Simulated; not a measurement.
# Ga₂Se₂ bilayer from above and from the side

Ga₂Se₂ bilayer; a = 3.771 Å in the plane. This is the relaxed structure, by PBE with D3(BJ) dispersion.

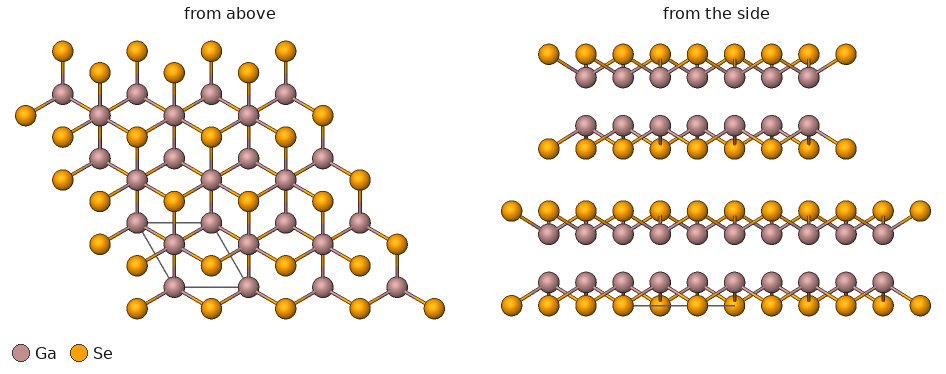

Four layers lie on one another. The gap between them, from the highest nuclei of one to the lowest of the next, measures 2.44 or 3.15 Å, and no bonds cross it. Atoms on its two sides lie straight above one another. Each Ga has three Se neighbours, 2.47–2.48 Å away.

The run (cell relaxation, PBE-D3(BJ), GaSe, 8 atoms, k-mesh 12×12×1, cutoff 420 eV) took 6.2 min on 4 threads of Intel Xeon at 2.50GHz (Skylake/Cascade Lake), shared host.
